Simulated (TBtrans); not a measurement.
# Electron transmission: benzoquinonedithiol between two carbon chains

The transmission of benzoquinonedithiol between two carbon chains, at zero bias (PBEsol in SIESTA and TBtrans, DZP basis). The grey steps count the channels that the perfect lead has open at each energy, the most that could pass. Both spins are treated alike.

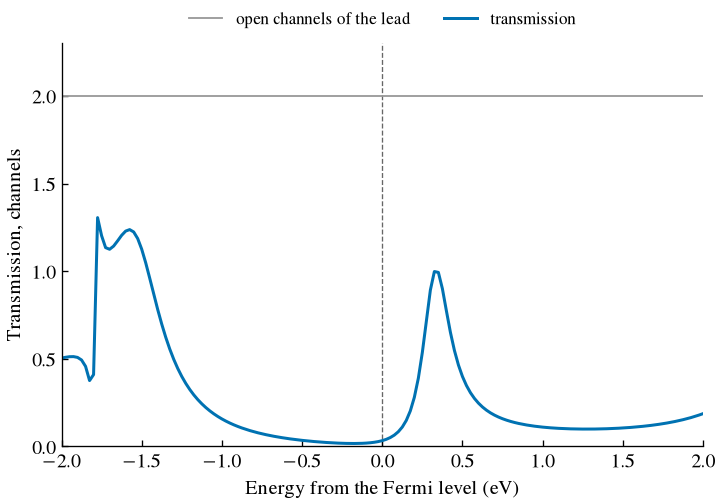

At the Fermi level the lead offers two channels for each spin, of which 0.0334 gets through. That makes a conductance of 0.0334 G₀ (G₀ = 2e²/h) at low temperature; averaged over the energies that count at 300 K it is 0.0375 G₀. Within this window the smallest share passes near −0.2 eV: 0.017 of two channels. Semilocal functionals put molecular levels too close to the Fermi level, which as a rule makes such conductances too large.

Values given without a source come from calculations.

Cost of the run (TBtrans, transmission, PBEsol, HC11SO, 28 atoms, k-mesh 1×1×2, basis DZP, transverse mesh 1×1): 3.3 s of wall time on 4 MPI ranks of Arm Neoverse V1, shared host. The earlier runs whose files it reads are not counted.
